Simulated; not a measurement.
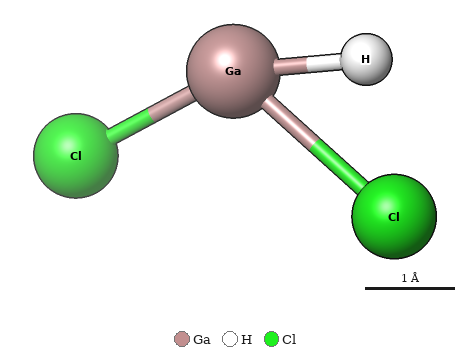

*The input geometry (ball-and-stick view, seen at a tilt). Sticks mark near contacts.*

## Molecular dynamics of GaHCl2 (part 1 of 5)

The run: molecular dynamics of GaHCl2. Method and program: RKS B3LYP-D4/def2-TZVP.

It belongs to a series of runs on one base structure; here: dynamics from the highest image of the converged band.

The program's output
```
Engine: dft, x86_64-unknown-linux-gnu
Functional definition: B3LYP
  parameter a0 = 0.2
  parameter ax = 0.72
  parameter ac = 0.81
  exchange = (1 - a0 - ax)*slater_x + ax*b88_x + a0*exact_x
  correlation = (1 - ac)*vwn_rpa_c + ac*lyp_c
973 factors; their error is unknown
mean field evaluation 1: about -77440.9198 eV, gradient 3.4e1 eV
mean field evaluation 2: about -77431.4601 eV, gradient 7.2e1 eV
mean field evaluation 4: about -77443.1167 eV, gradient 4.0e0 eV
mean field evaluation 8: about -77443.3684 eV, gradient 1.6e-1 eV
mean field evaluation 16: about -77443.3684 eV, gradient 5.3e-5 eV
mean field -77443.36844408 eV, -2845.9912973195 hartree, gradient 5.3e-5 eV, S^2 0.000000; 0 other end points of the search recorded, 0 dependent functions left out
the calculation of the forces begins
reference -77443.36867552 eV, -2845.9913058248 hartree; 33, 33 occupied and 95, 95 virtual orbitals, 973 factors
md step     0: t =     0.00 fs  T =   300.0 K  F+E_penalty+E_count = -77443.52740625 eV  E_kin = 0.077556 eV  conserved = -77443.44985025 eV  (29 SCF iters)
these checks for a lower state are left out or cut short: starts, cluster_reference, orbital_swaps, neighbouring_geometries, increment
973 factors; their error is unknown
mean field -77443.36780312 eV, -2845.9912737646 hartree, gradient 6.8e-5 eV, S^2 0.000000; 0 other end points of the search recorded, 0 dependent functions left out
the calculation of the forces begins
reference -77443.36803461 eV, -2845.9912822716 hartree; 33, 33 occupied and 95, 95 virtual orbitals, 973 factors
md step     1: t =     0.50 fs  T =   297.9 K  F+E_penalty+E_count = -77443.52685816 eV  E_kin = 0.077004 eV  conserved = -77443.44985438 eV  (29 SCF iters)
[... from here on the SCF iterations and repeated set-up lines of each step are left out, up to the last step ...]
md step     2: t =     1.00 fs  T =   291.9 K  F+E_penalty+E_count = -77443.52530145 eV  E_kin = 0.075455 eV  conserved = -77443.44984652 eV  (28 SCF iters)
md step     3: t =     1.50 fs  T =   282.7 K  F+E_penalty+E_count = -77443.52290015 eV  E_kin = 0.073074 eV  conserved = -77443.44982582 eV  (29 SCF iters)
md step     4: t =     2.00 fs  T =   271.6 K  F+E_penalty+E_count = -77443.52001855 eV  E_kin = 0.070226 eV  conserved = -77443.44979283 eV  (29 SCF iters)
md step     5: t =     2.50 fs  T =   260.9 K  F+E_penalty+E_count = -77443.51720930 eV  E_kin = 0.067459 eV  conserved = -77443.44975005 eV  (28 SCF iters)
md step     6: t =     3.00 fs  T =   253.2 K  F+E_penalty+E_count = -77443.51517133 eV  E_kin = 0.065469 eV  conserved = -77443.44970203 eV  (28 SCF iters)
md step     7: t =     3.50 fs  T =   251.5 K  F+E_penalty+E_count = -77443.51467734 eV  E_kin = 0.065022 eV  conserved = -77443.44965495 eV  (28 SCF iters)
md step     8: t =     4.00 fs  T =   258.6 K  F+E_penalty+E_count = -77443.51647787 eV  E_kin = 0.066862 eV  conserved = -77443.44961554 eV  (28 SCF iters)
md step     9: t =     4.50 fs  T =   277.0 K  F+E_penalty+E_count = -77443.52119779 eV  E_kin = 0.071608 eV  conserved = -77443.44958979 eV  (28 SCF iters)
md step    10: t =     5.00 fs  T =   308.2 K  F+E_penalty+E_count = -77443.52924644 eV  E_kin = 0.079665 eV  conserved = -77443.44958145 eV  (28 SCF iters)
md step    11: t =     5.50 fs  T =   352.7 K  F+E_penalty+E_count = -77443.54076365 eV  E_kin = 0.091173 eV  conserved = -77443.44959088 eV  (28 SCF iters)
md step    12: t =     6.00 fs  T =   410.0 K  F+E_penalty+E_count = -77443.55561722 eV  E_kin = 0.106002 eV  conserved = -77443.44961493 eV  (28 SCF iters, 3 dispersion substeps)
md step    13: t =     6.50 fs  T =   478.9 K  F+E_penalty+E_count = -77443.57345492 eV  E_kin = 0.123807 eV  conserved = -77443.44964760 eV  (28 SCF iters, 3 dispersion substeps)
md step    14: t =     7.00 fs  T =   557.5 K  F+E_penalty+E_count = -77443.59380036 eV  E_kin = 0.144119 eV  conserved = -77443.44968143 eV  (27 SCF iters, 3 dispersion substeps)
md step    15: t =     7.50 fs  T =   643.9 K  F+E_penalty+E_count = -77443.61617110 eV  E_kin = 0.166462 eV  conserved = -77443.44970907 eV  (28 SCF iters, 3 dispersion substeps)
md step    16: t =     8.00 fs  T =   736.8 K  F+E_penalty+E_count = -77443.64019387 eV  E_kin = 0.190469 eV  conserved = -77443.44972504 eV  (28 SCF iters, 3 dispersion substeps)
md step    17: t =     8.50 fs  T =   835.4 K  F+E_penalty+E_count = -77443.66569317 eV  E_kin = 0.215967 eV  conserved = -77443.44972644 eV  (28 SCF iters, 3 dispersion substeps)
md step    18: t =     9.00 fs  T =   940.1 K  F+E_penalty+E_count = -77443.69273947 eV  E_kin = 0.243026 eV  conserved = -77443.44971329 eV  (27 SCF iters, 3 dispersion substeps)
md step    19: t =     9.50 fs  T =  1052.0 K  F+E_penalty+E_count = -77443.72165283 eV  E_kin = 0.271965 eV  conserved = -77443.44968804 eV  (27 SCF iters, 3 dispersion substeps)
md step    20: t =    10.00 fs  T =  1173.3 K  F+E_penalty+E_count = -77443.75296724 eV  E_kin = 0.303312 eV  conserved = -77443.44965505 eV  (28 SCF iters, 3 dispersion substeps)
md step    21: t =    10.50 fs  T =  1306.5 K  F+E_penalty+E_count = -77443.78736464 eV  E_kin = 0.337745 eV  conserved = -77443.44961990 eV  (27 SCF iters, 3 dispersion substeps)
md step    22: t =    11.00 fs  T =  1454.4 K  F+E_penalty+E_count = -77443.82558902 eV  E_kin = 0.376000 eV  conserved = -77443.44958880 eV  (27 SCF iters, 3 dispersion substeps)
md step    23: t =    11.50 fs  T =  1619.9 K  F+E_penalty+E_count = -77443.86835101 eV  E_kin = 0.418783 eV  conserved = -77443.44956752 eV  (27 SCF iters, 3 dispersion substeps)
md step    24: t =    12.00 fs  T =  1805.2 K  F+E_penalty+E_count = -77443.91623590 eV  E_kin = 0.466675 eV  conserved = -77443.44956100 eV  (27 SCF iters, 3 dispersion substeps)
md step    25: t =    12.50 fs  T =  2011.6 K  F+E_penalty+E_count = -77443.96962398 eV  E_kin = 0.520051 eV  conserved = -77443.44957281 eV  (27 SCF iters, 3 dispersion substeps)
md step    26: t =    13.00 fs  T =  2239.8 K  F+E_penalty+E_count = -77444.02863077 eV  E_kin = 0.579026 eV  conserved = -77443.44960484 eV  (27 SCF iters, 3 dispersion substeps)
md step    27: t =    13.50 fs  T =  2488.8 K  F+E_penalty+E_count = -77444.09307154 eV  E_kin = 0.643415 eV  conserved = -77443.44965689 eV  (27 SCF iters, 3 dispersion substeps)
md step    28: t =    14.00 fs  T =  2757.0 K  F+E_penalty+E_count = -77444.16245481 eV  E_kin = 0.712728 eV  conserved = -77443.44972672 eV  (27 SCF iters, 3 dispersion substeps)
md step    29: t =    14.50 fs  T =  3041.1 K  F+E_penalty+E_count = -77444.23600599 eV  E_kin = 0.786195 eV  conserved = -77443.44981057 eV  (27 SCF iters, 3 dispersion substeps)
md step    30: t =    15.00 fs  T =  3337.5 K  F+E_penalty+E_count = -77444.31271599 eV  E_kin = 0.862812 eV  conserved = -77443.44990388 eV  (27 SCF iters, 3 dispersion substeps)
md step    31: t =    15.50 fs  T =  3641.5 K  F+E_penalty+E_count = -77444.39140484 eV  E_kin = 0.941403 eV  conserved = -77443.45000176 eV  (27 SCF iters, 3 dispersion substeps)
md step    32: t =    16.00 fs  T =  3948.2 K  F+E_penalty+E_count = -77444.47079215 eV  E_kin = 1.020693 eV  conserved = -77443.45009937 eV  (26 SCF iters, 3 dispersion substeps)
md step    33: t =    16.50 fs  T =  4252.6 K  F+E_penalty+E_count = -77444.54956818 eV  E_kin = 1.099376 eV  conserved = -77443.45019261 eV  (26 SCF iters, 3 dispersion substeps)
md step    34: t =    17.00 fs  T =  4549.7 K  F+E_penalty+E_count = -77444.62645708 eV  E_kin = 1.176178 eV  conserved = -77443.45027927 eV  (26 SCF iters, 3 dispersion substeps)
md step    35: t =    17.50 fs  T =  4834.8 K  F+E_penalty+E_count = -77444.70025880 eV  E_kin = 1.249900 eV  conserved = -77443.45035887 eV  (26 SCF iters, 3 dispersion substeps)
md step    36: t =    18.00 fs  T =  5103.8 K  F+E_penalty+E_count = -77444.76987221 eV  E_kin = 1.319442 eV  conserved = -77443.45043021 eV  (26 SCF iters, 3 dispersion substeps)
md step    37: t =    18.50 fs  T =  5352.9 K  F+E_penalty+E_count = -77444.83431842 eV  E_kin = 1.383825 eV  conserved = -77443.45049319 eV  (26 SCF iters, 3 dispersion substeps)
md step    38: t =    19.00 fs  T =  5578.7 K  F+E_penalty+E_count = -77444.89275257 eV  E_kin = 1.442205 eV  conserved = -77443.45054796 eV  (26 SCF iters, 3 dispersion substeps)
md step    39: t =    19.50 fs  T =  5778.6 K  F+E_penalty+E_count = -77444.94446981 eV  E_kin = 1.493876 eV  conserved = -77443.45059427 eV  (26 SCF iters, 3 dispersion substeps)
md step    40: t =    20.00 fs  T =  5950.3 K  F+E_penalty+E_count = -77444.98891123 eV  E_kin = 1.538279 eV  conserved = -77443.45063236 eV  (26 SCF iters, 3 dispersion substeps)
md step    41: t =    20.50 fs  T =  6092.4 K  F+E_penalty+E_count = -77445.02566703 eV  E_kin = 1.575006 eV  conserved = -77443.45066074 eV  (26 SCF iters, 3 dispersion substeps)
md step    42: t =    21.00 fs  T =  6203.8 K  F+E_penalty+E_count = -77445.05449015 eV  E_kin = 1.603811 eV  conserved = -77443.45067935 eV  (26 SCF iters, 3 dispersion substeps)
md step    43: t =    21.50 fs  T =  6284.3 K  F+E_penalty+E_count = -77445.07529960 eV  E_kin = 1.624612 eV  conserved = -77443.45068718 eV  (26 SCF iters, 3 dispersion substeps)
md step    44: t =    22.00 fs  T =  6334.1 K  F+E_penalty+E_count = -77445.08818373 eV  E_kin = 1.637500 eV  conserved = -77443.45068414 eV  (26 SCF iters, 5 dispersion substeps)
md step    45: t =    22.50 fs  T =  6354.3 K  F+E_penalty+E_count = -77445.09339596 eV  E_kin = 1.642725 eV  conserved = -77443.45067071 eV  (26 SCF iters, 5 dispersion substeps)
md step    46: t =    23.00 fs  T =  6346.5 K  F+E_penalty+E_count = -77445.09134104 eV  E_kin = 1.640693 eV  conserved = -77443.45064770 eV  (26 SCF iters, 5 dispersion substeps)
md step    47: t =    23.50 fs  T =  6312.6 K  F+E_penalty+E_count = -77445.08255430 eV  E_kin = 1.631937 eV  conserved = -77443.45061690 eV  (26 SCF iters, 5 dispersion substeps)
md step    48: t =    24.00 fs  T =  6255.2 K  F+E_penalty+E_count = -77445.06767331 eV  E_kin = 1.617093 eV  conserved = -77443.45057989 eV  (26 SCF iters, 5 dispersion substeps)
md step    49: t =    24.50 fs  T =  6177.0 K  F+E_penalty+E_count = -77445.04740781 eV  E_kin = 1.596869 eV  conserved = -77443.45053902 eV  (26 SCF iters, 5 dispersion substeps)
md step    50: t =    25.00 fs  T =  6080.8 K  F+E_penalty+E_count = -77445.02250422 eV  E_kin = 1.572008 eV  conserved = -77443.45049580 eV  (26 SCF iters, 5 dispersion substeps)
md step    51: t =    25.50 fs  T =  5969.6 K  F+E_penalty+E_count = -77444.99371591 eV  E_kin = 1.543263 eV  conserved = -77443.45045265 eV  (26 SCF iters, 5 dispersion substeps)
md step    52: t =    26.00 fs  T =  5846.2 K  F+E_penalty+E_count = -77444.96177272 eV  E_kin = 1.511361 eV  conserved = -77443.45041124 eV  (26 SCF iters, 5 dispersion substeps)
md step    53: t =    26.50 fs  T =  5713.2 K  F+E_penalty+E_count = -77444.92735653 eV  E_kin = 1.476984 eV  conserved = -77443.45037274 eV  (27 SCF iters, 5 dispersion substeps)
md step    54: t =    27.00 fs  T =  5573.1 K  F+E_penalty+E_count = -77444.89108379 eV  E_kin = 1.440746 eV  conserved = -77443.45033785 eV  (27 SCF iters, 5 dispersion substeps)
md step    55: t =    27.50 fs  T =  5427.8 K  F+E_penalty+E_count = -77444.85349571 eV  E_kin = 1.403189 eV  conserved = -77443.45030715 eV  (27 SCF iters, 5 dispersion substeps)
md step    56: t =    28.00 fs  T =  5279.2 K  F+E_penalty+E_count = -77444.81505229 eV  E_kin = 1.364771 eV  conserved = -77443.45028116 eV  (27 SCF iters, 5 dispersion substeps)
md step    57: t =    28.50 fs  T =  5128.7 K  F+E_penalty+E_count = -77444.77612914 eV  E_kin = 1.325870 eV  conserved = -77443.45025949 eV  (26 SCF iters, 5 dispersion substeps)
md step    58: t =    29.00 fs  T =  4977.5 K  F+E_penalty+E_count = -77444.73702223 eV  E_kin = 1.286780 eV  conserved = -77443.45024182 eV  (26 SCF iters, 5 dispersion substeps)
md step    59: t =    29.50 fs  T =  4826.4 K  F+E_penalty+E_count = -77444.69795340 eV  E_kin = 1.247725 eV  conserved = -77443.45022797 eV  (26 SCF iters, 5 dispersion substeps)
md step    60: t =    30.00 fs  T =  4676.1 K  F+E_penalty+E_count = -77444.65907437 eV  E_kin = 1.208857 eV  conserved = -77443.45021735 eV  (26 SCF iters, 5 dispersion substeps)
md step    61: t =    30.50 fs  T =  4526.8 K  F+E_penalty+E_count = -77444.62047313 eV  E_kin = 1.170263 eV  conserved = -77443.45020965 eV  (26 SCF iters, 5 dispersion substeps)
md step    62: t =    31.00 fs  T =  4378.7 K  F+E_penalty+E_count = -77444.58217841 eV  E_kin = 1.131973 eV  conserved = -77443.45020495 eV  (26 SCF iters, 5 dispersion substeps)
md step    63: t =    31.50 fs  T =  4231.6 K  F+E_penalty+E_count = -77444.54416061 eV  E_kin = 1.093957 eV  conserved = -77443.45020338 eV  (26 SCF iters, 5 dispersion substeps)
md step    64: t =    32.00 fs  T =  4085.3 K  F+E_penalty+E_count = -77444.50633196 eV  E_kin = 1.056127 eV  conserved = -77443.45020530 eV  (26 SCF iters, 5 dispersion substeps)
md step    65: t =    32.50 fs  T =  3939.1 K  F+E_penalty+E_count = -77444.46854618 eV  E_kin = 1.018336 eV  conserved = -77443.45021060 eV  (26 SCF iters, 5 dispersion substeps)
md step    66: t =    33.00 fs  T =  3792.3 K  F+E_penalty+E_count = -77444.43060363 eV  E_kin = 0.980385 eV  conserved = -77443.45021907 eV  (25 SCF iters, 5 dispersion substeps)
md step    67: t =    33.50 fs  T =  3644.0 K  F+E_penalty+E_count = -77444.39226959 eV  E_kin = 0.942041 eV  conserved = -77443.45022850 eV  (25 SCF iters, 5 dispersion substeps)
md step    68: t =    34.00 fs  T =  3493.3 K  F+E_penalty+E_count = -77444.35332040 eV  E_kin = 0.903086 eV  conserved = -77443.45023407 eV  (26 SCF iters, 5 dispersion substeps)
md step    69: t =    34.50 fs  T =  3339.8 K  F+E_penalty+E_count = -77444.31362879 eV  E_kin = 0.863401 eV  conserved = -77443.45022791 eV  (26 SCF iters, 5 dispersion substeps)
md step    70: t =    35.00 fs  T =  3183.9 K  F+E_penalty+E_count = -77444.27329578 eV  E_kin = 0.823097 eV  conserved = -77443.45019927 eV  (26 SCF iters, 5 dispersion substeps)
md step    71: t =    35.50 fs  T =  3027.6 K  F+E_penalty+E_count = -77444.23282404 eV  E_kin = 0.782688 eV  conserved = -77443.45013582 eV  (27 SCF iters, 5 dispersion substeps)
md step    72: t =    36.00 fs  T =  2875.1 K  F+E_penalty+E_count = -77444.19330893 eV  E_kin = 0.743283 eV  conserved = -77443.45002640 eV  (27 SCF iters, 5 dispersion substeps)
md step    73: t =    36.50 fs  T =  2733.8 K  F+E_penalty+E_count = -77444.15659871 eV  E_kin = 0.706733 eV  conserved = -77443.44986597 eV  (27 SCF iters, 5 dispersion substeps)
md step    74: t =    37.00 fs  T =  2613.7 K  F+E_penalty+E_count = -77444.12534743 eV  E_kin = 0.675685 eV  conserved = -77443.44966196 eV  (27 SCF iters, 5 dispersion substeps)
md step    75: t =    37.50 fs  T =  2527.6 K  F+E_penalty+E_count = -77444.10287261 eV  E_kin = 0.653434 eV  conserved = -77443.44943824 eV  (27 SCF iters, 5 dispersion substeps)
md step    76: t =    38.00 fs  T =  2489.3 K  F+E_penalty+E_count = -77444.09276176 eV  E_kin = 0.643527 eV  conserved = -77443.44923449 eV  (27 SCF iters, 5 dispersion substeps)
md step    77: t =    38.50 fs  T =  2511.0 K  F+E_penalty+E_count = -77444.09824676 eV  E_kin = 0.649148 eV  conserved = -77443.44909841 eV  (27 SCF iters, 5 dispersion substeps)
md step    78: t =    39.00 fs  T =  2600.9 K  F+E_penalty+E_count = -77444.12146906 eV  E_kin = 0.672397 eV  conserved = -77443.44907232 eV  (27 SCF iters, 5 dispersion substeps)
md step    79: t =    39.50 fs  T =  2760.6 K  F+E_penalty+E_count = -77444.16284362 eV  E_kin = 0.713666 eV  conserved = -77443.44917808 eV  (27 SCF iters, 5 dispersion substeps)
md step    80: t =    40.00 fs  T =  2983.7 K  F+E_penalty+E_count = -77444.22074417 eV  E_kin = 0.771336 eV  conserved = -77443.44940795 eV  (28 SCF iters, 5 dispersion substeps)
md step    81: t =    40.50 fs  T =  3256.7 K  F+E_penalty+E_count = -77444.29164096 eV  E_kin = 0.841915 eV  conserved = -77443.44972631 eV  (26 SCF iters, 5 dispersion substeps)
md step    82: t =    41.00 fs  T =  3561.0 K  F+E_penalty+E_count = -77444.37065960 eV  E_kin = 0.920578 eV  conserved = -77443.45008120 eV  (26 SCF iters, 5 dispersion substeps)
md step    83: t =    41.50 fs  T =  3875.8 K  F+E_penalty+E_count = -77444.45238411 eV  E_kin = 1.001964 eV  conserved = -77443.45041975 eV  (26 SCF iters, 5 dispersion substeps)
md step    84: t =    42.00 fs  T =  4181.4 K  F+E_penalty+E_count = -77444.53166846 eV  E_kin = 1.080967 eV  conserved = -77443.45070184 eV  (26 SCF iters, 5 dispersion substeps)
md step    85: t =    42.50 fs  T =  4461.4 K  F+E_penalty+E_count = -77444.60425568 eV  E_kin = 1.153349 eV  conserved = -77443.45090634 eV  (26 SCF iters, 5 dispersion substeps)
md step    86: t =    43.00 fs  T =  4704.0 K  F+E_penalty+E_count = -77444.66710902 eV  E_kin = 1.216080 eV  conserved = -77443.45102880 eV  (26 SCF iters, 5 dispersion substeps)
md step    87: t =    43.50 fs  T =  4902.5 K  F+E_penalty+E_count = -77444.71848125 eV  E_kin = 1.267405 eV  conserved = -77443.45107611 eV  (26 SCF iters, 5 dispersion substeps)
md step    88: t =    44.00 fs  T =  5054.7 K  F+E_penalty+E_count = -77444.75779691 eV  E_kin = 1.306733 eV  conserved = -77443.45106345 eV  (26 SCF iters, 5 dispersion substeps)
md step    89: t =    44.50 fs  T =  5161.7 K  F+E_penalty+E_count = -77444.78541841 eV  E_kin = 1.334411 eV  conserved = -77443.45100770 eV  (26 SCF iters, 5 dispersion substeps)
md step    90: t =    45.00 fs  T =  5227.7 K  F+E_penalty+E_count = -77444.80238275 eV  E_kin = 1.351459 eV  conserved = -77443.45092405 eV  (26 SCF iters, 5 dispersion substeps)
md step    91: t =    45.50 fs  T =  5258.1 K  F+E_penalty+E_count = -77444.81015934 eV  E_kin = 1.359334 eV  conserved = -77443.45082514 eV  (26 SCF iters, 5 dispersion substeps)
md step    92: t =    46.00 fs  T =  5259.7 K  F+E_penalty+E_count = -77444.81044685 eV  E_kin = 1.359726 eV  conserved = -77443.45072097 eV  (26 SCF iters, 5 dispersion substeps)
md step    93: t =    46.50 fs  T =  5239.0 K  F+E_penalty+E_count = -77444.80501324 eV  E_kin = 1.354394 eV  conserved = -77443.45061948 eV  (26 SCF iters, 5 dispersion substeps)
md step    94: t =    47.00 fs  T =  5202.9 K  F+E_penalty+E_count = -77444.79557548 eV  E_kin = 1.345050 eV  conserved = -77443.45052519 eV  (26 SCF iters, 5 dispersion substeps)
md step    95: t =    47.50 fs  T =  5157.4 K  F+E_penalty+E_count = -77444.78372129 eV  E_kin = 1.333280 eV  conserved = -77443.45044115 eV  (26 SCF iters, 5 dispersion substeps)
md step    96: t =    48.00 fs  T =  5107.9 K  F+E_penalty+E_count = -77444.77085870 eV  E_kin = 1.320489 eV  conserved = -77443.45036935 eV  (26 SCF iters, 5 dispersion substeps)
md step    97: t =    48.50 fs  T =  5059.1 K  F+E_penalty+E_count = -77444.75818454 eV  E_kin = 1.307873 eV  conserved = -77443.45031110 eV  (26 SCF iters, 5 dispersion substeps)
md step    98: t =    49.00 fs  T =  5014.7 K  F+E_penalty+E_count = -77444.74666883 eV  E_kin = 1.296402 eV  conserved = -77443.45026652 eV  (26 SCF iters, 5 dispersion substeps)
md step    99: t =    49.50 fs  T =  4977.6 K  F+E_penalty+E_count = -77444.73705040 eV  E_kin = 1.286814 eV  conserved = -77443.45023629 eV  (26 SCF iters, 5 dispersion substeps)
md step   100: t =    50.00 fs  T =  4949.8 K  F+E_penalty+E_count = -77444.72983165 eV  E_kin = 1.279611 eV  conserved = -77443.45022027 eV  (27 SCF iters, 5 dispersion substeps)
md step   101: t =    50.50 fs  T =  4932.1 K  F+E_penalty+E_count = -77444.72527814 eV  E_kin = 1.275059 eV  conserved = -77443.45021889 eV  (27 SCF iters, 5 dispersion substeps)
md step   102: t =    51.00 fs  T =  4924.9 K  F+E_penalty+E_count = -77444.72341434 eV  E_kin = 1.273182 eV  conserved = -77443.45023232 eV  (26 SCF iters, 5 dispersion substeps)
md step   103: t =    51.50 fs  T =  4927.1 K  F+E_penalty+E_count = -77444.72401782 eV  E_kin = 1.273758 eV  conserved = -77443.45026023 eV  (26 SCF iters, 5 dispersion substeps)
md step   104: t =    52.00 fs  T =  4937.0 K  F+E_penalty+E_count = -77444.72661757 eV  E_kin = 1.276315 eV  conserved = -77443.45030241 eV  (26 SCF iters, 5 dispersion substeps)
md step   105: t =    52.50 fs  T =  4951.8 K  F+E_penalty+E_count = -77444.73049591 eV  E_kin = 1.280138 eV  conserved = -77443.45035785 eV  (26 SCF iters, 5 dispersion substeps)
md step   106: t =    53.00 fs  T =  4967.8 K  F+E_penalty+E_count = -77444.73470251 eV  E_kin = 1.284279 eV  conserved = -77443.45042377 eV  (27 SCF iters, 5 dispersion substeps)
md step   107: t =    53.50 fs  T =  4980.6 K  F+E_penalty+E_count = -77444.73809024 eV  E_kin = 1.287593 eV  conserved = -77443.45049696 eV  (26 SCF iters, 5 dispersion substeps)
md step   108: t =    54.00 fs  T =  4985.3 K  F+E_penalty+E_count = -77444.73936621 eV  E_kin = 1.288793 eV  conserved = -77443.45057286 eV  (26 SCF iters, 5 dispersion substeps)
md step   109: t =    54.50 fs  T =  4976.5 K  F+E_penalty+E_count = -77444.73716513 eV  E_kin = 1.286521 eV  conserved = -77443.45064460 eV  (27 SCF iters, 5 dispersion substeps)
md step   110: t =    55.00 fs  T =  4949.1 K  F+E_penalty+E_count = -77444.73015220 eV  E_kin = 1.279447 eV  conserved = -77443.45070477 eV  (26 SCF iters, 5 dispersion substeps)
md step   111: t =    55.50 fs  T =  4898.6 K  F+E_penalty+E_count = -77444.71713952 eV  E_kin = 1.266394 eV  conserved = -77443.45074565 eV  (26 SCF iters, 5 dispersion substeps)
md step   112: t =    56.00 fs  T =  4821.5 K  F+E_penalty+E_count = -77444.69721073 eV  E_kin = 1.246452 eV  conserved = -77443.45075878 eV  (26 SCF iters, 5 dispersion substeps)
md step   113: t =    56.50 fs  T =  4715.7 K  F+E_penalty+E_count = -77444.66985212 eV  E_kin = 1.219115 eV  conserved = -77443.45073756 eV  (26 SCF iters, 5 dispersion substeps)
```

Run time: the B3LYP-D4/def2-TZVP dynamics run behind this (4 atoms in its input) took 3.8 min (wall time) on 4 threads of Intel Xeon Platinum 8259CL (Skylake/Cascade Lake), with a peak memory of 0.32 GiB. Command: `dft run input.yaml --threads 4 --pin off --max-ram 5120MiB --backend cpu --events-out ev --progress --plain --runs-dir out`. The host was shared with other jobs. The program was a development build.
